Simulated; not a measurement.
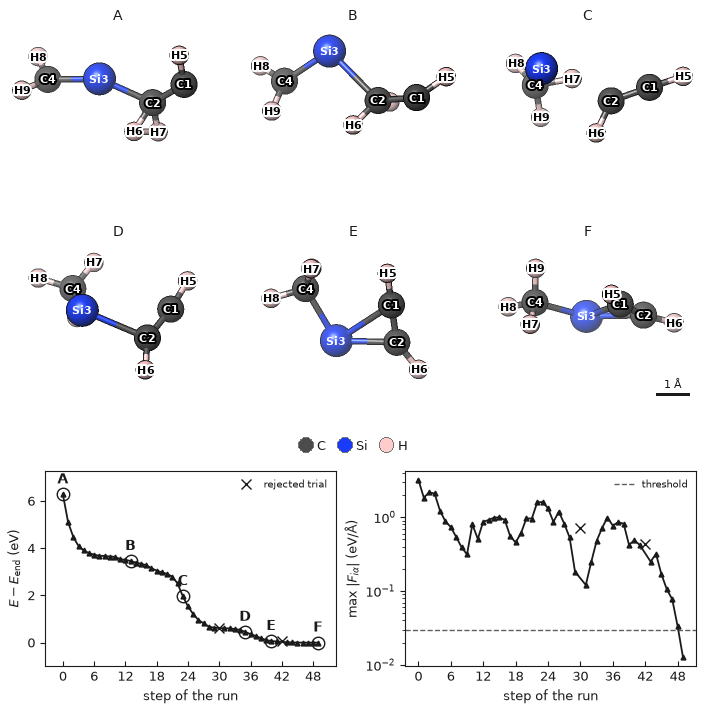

Frames of a relaxation of C3H5Si (charge +1), marked on the history of the run. The picture is a ball-and-stick view, seen at a tilt.



The calculation used an electronic-structure code, RKS PBE-D4/def2-SVP. (force threshold 0.03 eV/Å; at most 250 steps)

What happens along the run?

H7 moves most after the best rigid fit: 3.35 Å. By element the largest moves are H 3.35 Å, Si 1.41 Å, C 1.06 Å. Some distances before and after: H6–H7 0.983 → 4.713 Å, C4–H7 3.767 → 1.109 Å, C2–H7 1.087 → 3.666 Å, Si3–H6 1.944 → 2.726 Å. New bonds form: C4–H7 (3.77 → 1.11 Å). Bonds break: C2–H7 (1.09 → 3.67 Å). Bond angles that change, for instance: Si3–C2–H6 81.3° → 125.8°, C1–C2–Si3 120.0° → 79.0°, C2–C1–H5 123.2° → 159.6°. Over 47 accepted moves (49 points after the start) the energy falls by 6.275 eV. Largest force component: 3.2 eV/Å at the start, 0.013 eV/Å at the end. The line search rejected the trial steps at points 30, 42 of the run, counted from 0. Cost: 89 s on 2 threads of Intel Xeon Platinum 8259CL @ 2.50GHz (shared host). From step 0 to 13: H5 moves most (1.25 Å), energy −2.821 eV. From step 13 to 23: H7 moves most (1.63 Å), energy −1.485 eV. From step 23 to 35: H6 moves most (1.36 Å), energy −1.515 eV. From step 35 to 40: H5 moves most (0.77 Å), energy −0.388 eV. From step 40 to 49: H7 moves most (0.38 Å), energy −0.066 eV.

```
step  E − E(0), eV  largest force component, eV/Å  note
   0        0.0000                         3.2264      
   1       -1.1813                         1.8423      
   2       -1.8025                         2.1681      
   3       -2.1883                         2.0964      
   4       -2.3723                         1.2277      
   5       -2.4842                         0.8762      
   6       -2.5519                         0.7366      
   7       -2.5962                         0.5396      
   8       -2.6062                         0.3918      
   9       -2.6310                         0.3135      
  10       -2.6407                         0.7975      
  12       -2.7666                         0.8690      
  14       -2.8851                         0.9871      
  16       -2.9975                         0.9166      
  18       -3.2263                         0.4560      
  20       -3.3669                         0.9663      
  22       -3.7688                         1.5847      
  24       -4.7415                         1.3240      
  26       -5.3173                         1.1889      
  28       -5.5963                         0.5322      
  31       -5.6624                         0.1209      
  33       -5.6971                         0.4768      
  35       -5.8213                         0.9905      
  37       -5.9929                         0.8564      
  39       -6.1658                         0.4233      
  41       -6.2253                         0.4197      
  43       -6.2592                         0.2508      
  45       -6.2723                         0.1689      
  47       -6.2746                         0.0774      
  49       -6.2754                         0.0126
```
